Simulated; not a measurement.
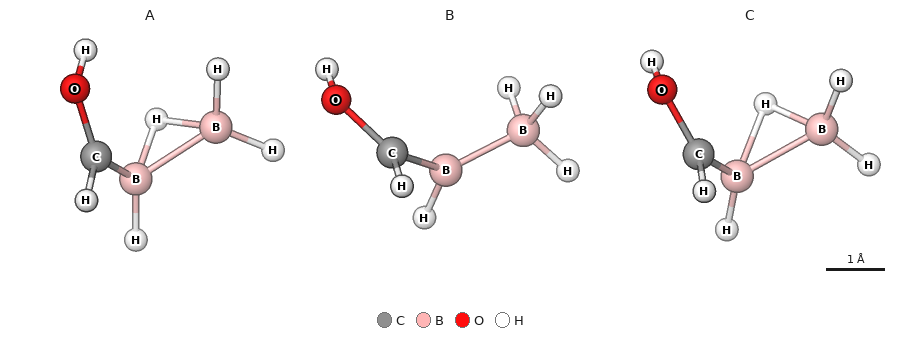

3 geometries from one relaxation of CH₆B₂O, in shuffled order. Style: ball-and-stick. Shown at a tilt.



All numbers below come from RKS PBE-D4/def2-SVP. Settings: force threshold 0.03 eV/Å; at most 250 steps.

**Put them in the order of the run, from the start to the converged end.**

B, C, A. They are steps 0, 5, 13, at +2.396 eV, +0.381 eV relative to the last. The largest moves after the best rigid fit, 1.09 Å, are those of H atoms. Largest moves by element: H 1.09 Å, O 0.71 Å, B 0.35 Å, C 0.33 Å. Near-neighbour distances that change, for instance: B–H 2.154 → 1.333 Å, B–H 1.150 → 1.421 Å, B–C 1.681 → 1.490 Å, B–B 1.560 → 1.687 Å. Bond angles that change, for instance: B–B–H 104.3° → 49.9°, C–B–B 124.8° → 98.0°, H–B–H 109.8° → 120.2°. The energy falls by 2.396 eV in 12 accepted moves (13 points after the start). Largest force component: 4.1 eV/Å at the start, 0.025 eV/Å at the end. The line search rejected the trial step at point 11 of the run, counted from 0. The run took 19 s on 2 threads of Arm Neoverse V1, with other jobs on the host.
